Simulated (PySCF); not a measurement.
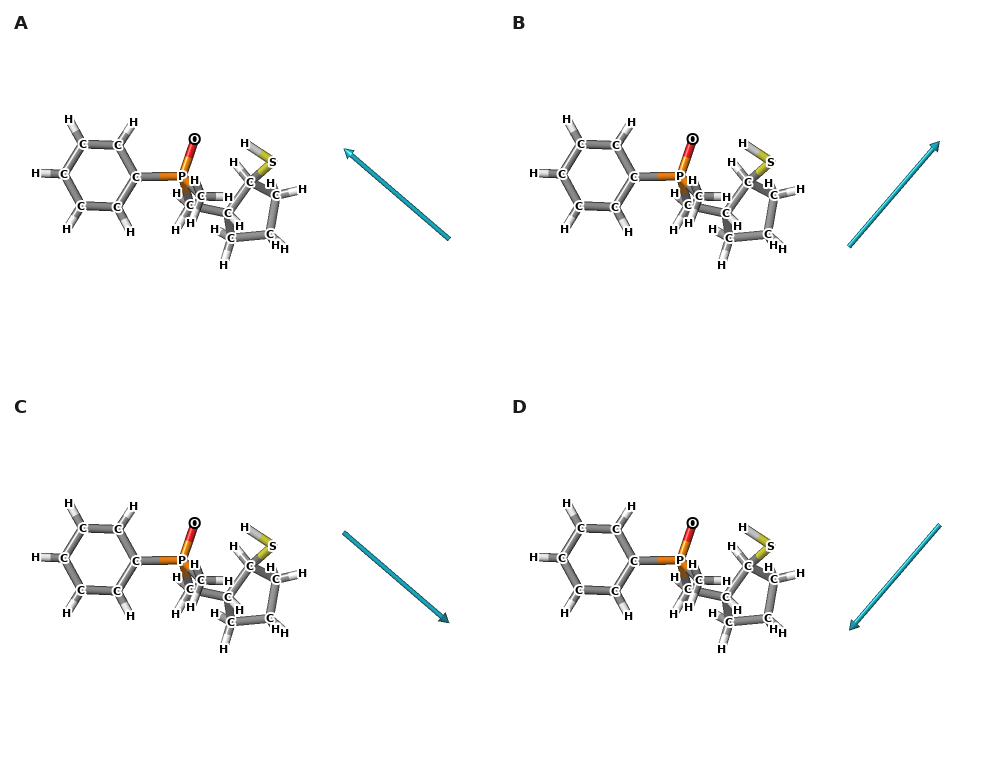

The same molecule four times, each with an arrow. Computed geometry: PBE0-D3(BJ)/def2-SVP optimisation. No frequency run is at hand to confirm it as a minimum. Method: PBE0/pcSseg-1 in chloroform (IEF-PCM) (PySCF 2.14.0).

**Which arrow points along the dipole moment, from the negative to the positive end?**

D. The dipole moment is 6.75 D.

Time and hardware: the PBE0/pcSseg-1 NMR shielding run behind this (35 atoms in its input) needed 19 s of wall time on 4 threads of Arm Neoverse V1, with a peak memory of 2.1 GiB. The host was shared with other jobs.
